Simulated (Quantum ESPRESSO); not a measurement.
# 1T-SnSSe, 1 layer, stepped through the field along the normal, part 2 of 4

Aim: how the results for 1T-SnSSe, 1 layer change with the field along the normal.

Quantum ESPRESSO 7.5; plane-wave DFT, PBE, PseudoDojo fully relativistic norm-conserving pseudopotentials.

So far. Step 2 (Relaxing cell and ions of the reference):  The last row is no step: it is a fresh SCF in the final cell with a new plane-wave basis, +12 meV from the row before, a sign that the cell is biased by the basis (Pulay stress).

### Step 3. Self-consistent run, 0 V/Å

The self-consistent run of this member.

Level of this step: plane-wave DFT, PBE, PseudoDojo fully relativistic norm-conserving pseudopotentials (Quantum ESPRESSO 7.5).

File m0.scf.in:

```
&control
  prefix = 'm0.scf'
  outdir = './out'
  pseudo_dir = './pseudo'
  calculation = 'scf'
  tprnfor = .true.
  tefield = .true.
  dipfield = .true.
/
&system
  ibrav = 0
  nat = 3
  ntyp = 3
  ecutwfc = 78
  ecutrho = 312
  occupations = 'smearing'
  smearing = 'fd'
  degauss = 0.002
  edir = 3
  emaxpos = 0.97
  eopreg = 0.04
  eamp = 0.0
  noncolin = .true.
  lspinorb = .true.
  nbnd = 42
/
&electrons
  conv_thr = 1e-09
  mixing_beta = 0.4
  electron_maxstep = 120
  mixing_mode = 'plain'
/
ATOMIC_SPECIES
  Se  78.9710  Se.dojo-fr-pbe-0.4-standard.upf
  Sn  118.7100  Sn.dojo-fr-pbe-0.4-standard.upf
  S   32.0600  S.dojo-fr-pbe-0.4-standard.upf
CELL_PARAMETERS angstrom
  3.72504734600000 0.00000000000000 0.00000000000000
  -1.86252367300000 3.22598563200000 0.00000000000000
  0.00000000000000 0.00000000000000 19.04787102000000
ATOMIC_POSITIONS crystal
  Se  0.666666666700 0.333333333300 0.419577295000
  Sn  0.000000000000 0.000000000000 0.505032097400
  S   0.333333333300 0.666666666700 0.582189704500
K_POINTS automatic
  6 6 1 0 0 0
```

Run with:

```
> OMP_NUM_THREADS=1 mpirun -n 4 pw.x -nk 2 -in m0.scf.in > m0.scf.out
```

Log:

```text
[banner, memory and clock lines left out]
Program PWSCF v.7.5 starts
[citation notice left out]

[...]
bravais-lattice index     =            0
     lattice parameter (alat)  =       7.0393  a.u.
     unit-cell volume          =    1544.6755 (a.u.)^3
     number of atoms/cell      =            3
     number of atomic types    =            3
     number of electrons       =        36.00
     number of Kohn-Sham states=           42
     kinetic-energy cutoff     =      78.0000  Ry
     charge density cutoff     =     312.0000  Ry
     scf convergence threshold =      1.0E-09
     mixing beta               =       0.4000
     number of iterations used =            8  plain     mixing
     Exchange-correlation= PBE
                           (   1   4   3   4   0   0   0)
     Non magnetic calculation with spin-orbit

[...]
PseudoPot. # 1 for Se read from file:
     ./pseudo/Se.dojo-fr-pbe-0.4-standard.upf
     Pseudo is Norm-conserving + core correction, Zval = 16.0
     Generated using ONCVPSP code by D. R. Hamann
     Using radial grid of 1214 points, 10 beta functions with:
                l(1) =   0
                l(2) =   0
                l(3) =   1
                l(4) =   1
                l(5) =   1
                l(6) =   1
                l(7) =   2
                l(8) =   2
                l(9) =   2
               l(10) =   2

     PseudoPot. # 2 for Sn read from file:
     ./pseudo/Sn.dojo-fr-pbe-0.4-standard.upf
     Pseudo is Norm-conserving + core correction, Zval = 14.0
     Generated using ONCVPSP code by D. R. Hamann
     Using radial grid of 1668 points, 10 beta functions with:
                l(1) =   0
                l(2) =   0
                l(3) =   1
                l(4) =   1
                l(5) =   1
                l(6) =   1
                l(7) =   2
                l(8) =   2
                l(9) =   2
               l(10) =   2

     PseudoPot. # 3 for S  read from file:
     ./pseudo/S.dojo-fr-pbe-0.4-standard.upf
     Pseudo is Norm-conserving + core correction, Zval =  6.0
     Generated using ONCVPSP code by D. R. Hamann
     Using radial grid of 1146 points, 10 beta functions with:
                l(1) =   0
                l(2) =   0
                l(3) =   1
                l(4) =   1
                l(5) =   1
                l(6) =   1
                l(7) =   2
                l(8) =   2
                l(9) =   2
               l(10) =   2

     atomic species   valence    mass     pseudopotential
     Se               16.00    78.97100     Se( 1.00)
     Sn               14.00   118.71000     Sn( 1.00)
     S                 6.00    32.06000     S ( 1.00)

     No symmetry found

[...]
number of k points=    20  Fermi-Dirac smearing, width (Ry)=  0.0020
[...]
Dense  grid:   143771 G-vectors     FFT dimensions: (  40,  40, 216)

     Initial potential from superposition of free atoms

     starting charge      35.9983, renormalised to      36.0000

     negative rho (up, down):  1.676E-05 0.000E+00

     Adding external electric field

     Computed dipole along edir(3) :
        Dipole                0.0014 Ry au,          0.0035 Debye
        Dipole field          0.0000 Ry au,

        Potential amp.       -0.0008 Ry
        Total length         34.5554 bohr

     Starting wfcs are   44 randomized atomic wfcs

     per-process dynamical memory:   209.5 Mb

     Self-consistent Calculation

     iteration #  1     ecut=    78.00 Ry     beta= 0.40
     Davidson diagonalization with overlap
     ethr =  1.00E-02,  avg # of iterations =  3.7

     Threshold (ethr) on eigenvalues was too large:
     Diagonalizing with lowered threshold

     Davidson diagonalization with overlap
     ethr =  3.35E-04,  avg # of iterations =  2.1

     negative rho (up, down):  5.882E-06 0.000E+00

     Adding external electric field

     Computed dipole along edir(3) :
        Dipole               -0.1270 Ry au,         -0.3227 Debye
        Dipole field         -0.0010 Ry au,

        Potential amp.        0.0714 Ry
        Total length         34.5554 bohr

     total energy              =    -422.08931900 Ry
     estimated scf accuracy    <       0.11211162 Ry

     iteration #  2     ecut=    78.00 Ry     beta= 0.40
[...]
negative rho (up, down):  3.685E-06 0.000E+00

[...]
Dipole                0.1106 Ry au,          0.2811 Debye
[...]
total energy              =    -422.10064610 Ry
     estimated scf accuracy    <       0.04189482 Ry

     iteration #  3     ecut=    78.00 Ry     beta= 0.40
[...]
negative rho (up, down):  2.444E-06 0.000E+00

[...]
Dipole               -0.0646 Ry au,         -0.1642 Debye
[...]
total energy              =    -422.10300059 Ry
     estimated scf accuracy    <       0.06588469 Ry

     iteration #  4     ecut=    78.00 Ry     beta= 0.40
[...]
negative rho (up, down):  8.394E-07 0.000E+00

[...]
Dipole               -0.0445 Ry au,         -0.1132 Debye
[...]
total energy              =    -422.11092652 Ry
     estimated scf accuracy    <       0.00385170 Ry

     iteration #  5     ecut=    78.00 Ry     beta= 0.40
[...]
negative rho (up, down):  1.107E-08 0.000E+00

[...]
Dipole               -0.0382 Ry au,         -0.0972 Debye
[...]
total energy              =    -422.11117074 Ry
     estimated scf accuracy    <       0.00047801 Ry

     iteration #  6     ecut=    78.00 Ry     beta= 0.40
[...]
Dipole               -0.0425 Ry au,         -0.1080 Debye
[...]
total energy              =    -422.11121200 Ry
     estimated scf accuracy    <       0.00005573 Ry

     iteration #  7     ecut=    78.00 Ry     beta= 0.40
[...]
Dipole               -0.0404 Ry au,         -0.1026 Debye
[...]
total energy              =    -422.11122305 Ry
     estimated scf accuracy    <       0.00000619 Ry

     iteration #  8     ecut=    78.00 Ry     beta= 0.40
[...]
Dipole               -0.0405 Ry au,         -0.1028 Debye
[...]
total energy              =    -422.11122398 Ry
     estimated scf accuracy    <       0.00000034 Ry

     iteration #  9     ecut=    78.00 Ry     beta= 0.40
[...]
Dipole               -0.0405 Ry au,         -0.1030 Debye
[...]
total energy              =    -422.11122408 Ry
     estimated scf accuracy    <       0.00000003 Ry

     iteration # 10     ecut=    78.00 Ry     beta= 0.40
[...]
Dipole               -0.0406 Ry au,         -0.1031 Debye
[...]
total energy              =    -422.11122408 Ry
     estimated scf accuracy    <          6.5E-09 Ry

     iteration # 11     ecut=    78.00 Ry     beta= 0.40
[...]
Dipole               -0.0405 Ry au,         -0.1030 Debye
[...]
End of self-consistent calculation

          k = 0.0000 0.0000 0.0000 ( 17885 PWs)   bands (ev):

   -48.8975 -48.8975 -48.8769 -48.8769 -48.0080 -48.0080 -47.9904 -47.9904
   -47.9815 -47.9815 -23.5165 -23.5165 -23.4880 -23.4880 -22.4957 -22.4957
   -22.4554 -22.4554 -22.4505 -22.4505 -15.4333 -15.4333 -13.9164 -13.9164
    -7.2684  -7.2684  -3.0414  -3.0414  -2.6686  -2.6686  -2.5705  -2.5705
    -1.8081  -1.8081  -1.5279  -1.5279   0.0759   0.0759   1.6275   1.6275
     2.9670   2.9670

          k = 0.0000 0.1925 0.0000 ( 17909 PWs)   bands (ev):

   -48.8974 -48.8974 -48.8769 -48.8769 -48.0079 -48.0079 -47.9904 -47.9904
   -47.9814 -47.9814 -23.5144 -23.5143 -23.4900 -23.4887 -22.4937 -22.4924
   -22.4615 -22.4615 -22.4468 -22.4464 -15.1481 -15.1472 -13.7169 -13.7158
    -7.3621  -7.3466  -4.1436  -4.0954  -3.2045  -3.1894  -3.0126  -3.0004
    -2.8288  -2.7645  -1.7614  -1.7540   0.6413   0.6911   2.3081   2.3757
     3.3820   3.3944

[...]
the Fermi energy is    -1.1704 ev

!    total energy              =    -422.11122408 Ry
     estimated scf accuracy    <          4.0E-10 Ry
     smearing contrib. (-TS)   =      -0.00000001 Ry
     internal energy E=F+TS    =    -422.11122408 Ry

     The total energy is F=E-TS. E is the sum of the following terms:
     one-electron contribution =   -1551.00809025 Ry
     hartree contribution      =     777.97503281 Ry
     xc contribution           =     -98.86701812 Ry
     ewald contribution        =     449.78883812 Ry
     electric field correction =       0.00001336 Ry

     convergence has been achieved in  11 iterations

     Forces acting on atoms (cartesian axes, Ry/au):

     atom    1 type  1   force =     0.00000042   -0.00000018   -0.00425123
     atom    2 type  2   force =    -0.00000007    0.00000028    0.00005444
     atom    3 type  3   force =    -0.00000036   -0.00000010    0.00419679

     Total force =     0.005974     Total SCF correction =     0.000052

[...]
```

Run time: 3 min. Hardware: 4 MPI ranks of Arm Neoverse V1, shared host; peak memory 1.3 GiB; 12 min of CPU time.

Numbers from this step:

* free energy: -5743.1158 eV
* Fermi energy: -1.170 eV
* dipole along the normal: -0.02144 e·Å
* valence top, on the run's zero: -1.528 eV
* conduction bottom, on the run's zero: -0.7831 eV
* gap by band count: 0.7448 eV

### Step 4. Electrostatic potential, 0 V/Å

plot_num = 11 writes the bare and Hartree potential, from which vacuum levels or, in a crystal, the mean potential are read.

File m0.pot.in:

```
&inputpp
  prefix = 'm0.scf'
  outdir = './out'
  filplot = 'm0.pot.dat'
  plot_num = 11
/
```

Run with:

```
> OMP_NUM_THREADS=1 mpirun -n 4 pp.x -in m0.pot.in > m0.pot.out
```

Log:

```text
[banner, memory and clock lines left out]
Program POST-PROC v.7.5 starts

          URL

     ./out/m0.scf.save/

     IMPORTANT: XC functional enforced from input :
     Exchange-correlation= PBE
                           (   1   4   3   4   0   0   0)
     Any further DFT definition will be discarded
     Please, verify this is what you really want

     Adding external electric field

     Computed dipole along edir(3) :
        Dipole               -0.0405 Ry au,         -0.1030 Debye
        Dipole field         -0.0003 Ry au,

        Potential amp.        0.0228 Ry
        Total length         34.5554 bohr

     Calling punch_plot, plot_num =  11

     Adding external electric field

     Computed dipole along edir(3) :
        Dipole               -0.0405 Ry au,         -0.1030 Debye
        Dipole field         -0.0003 Ry au,

        Potential amp.        0.0228 Ry
        Total length         34.5554 bohr

     Writing data to file  m0.pot.dat
     Message from routine chdens:
     namelist plot not found or invalid, exiting
```

Wall time 1 s (4 MPI ranks); peak memory 0.09 GiB; 3.8 s of CPU time.

Numbers from this step:

| Item | Value |
| --- | --- |
| slope of the potential above | 1.57e-5 eV/Å |
| upper vacuum line continued to the top atoms, over the valence top | 6.094 eV |
| slope of the potential below | -1.93e-5 eV/Å |
| lower vacuum line continued to the bottom atoms, over the valence top | 5.771 eV |
| vacuum level at the upper face over the valence top of the mesh | 6.094 eV |
| vacuum level at the lower face over the valence top of the mesh | 5.772 eV |

Electrostatic potential energy of an electron, with the sawtooth; zero at the highest filled level of the SCF mesh. Table of potential energy, planar mean by z:

| z (Å) | potential energy, planar mean (eV) |
| --- | --- |
| 0 | 5.85 |
| 1 | 5.77 |
| 2 | 5.77 |
| 3 | 5.77 |
| 4 | 5.77 |
| 5 | 5.77 |
| 6 | 5.66 |
| 7 | 3.51 |
| 8 | -9.06 |
| 9 | -5.65 |
| 10 | -9.15 |
| 11 | -8.85 |
| 12 | 3.84 |
| 13 | 5.99 |
| 14 | 6.09 |
| 15 | 6.09 |
| 16 | 6.09 |
| 17 | 6.09 |
| 18 | 6.09 |

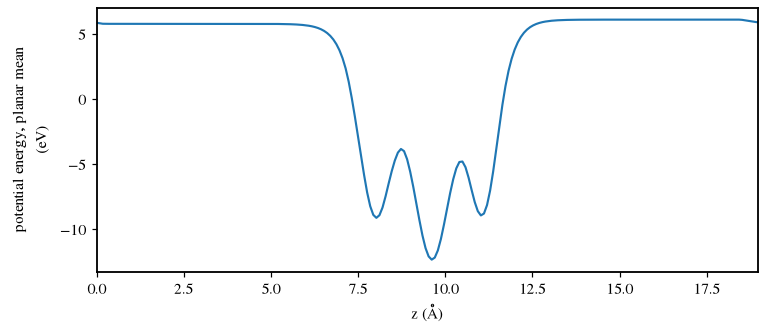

Potential energy, planar mean against z.

(Continued in part 3 of 4.)

[Logs are printed without paths, hosts, clocks, repeated set-up lines and the standing remarks that a program may print on its own settings, such as how far it seeks lower states.]

[Hosts, paths, dates, database ids (printed as entryN), source tags and the programs' standing remarks are cut or masked in the printed files.]

[Maps of the electrostatic potential energy from the unnamed code leave out the sawtooth potential of an applied field or a dipole correction, so their vacuum need not be flat; planar profiles and work functions include it.]
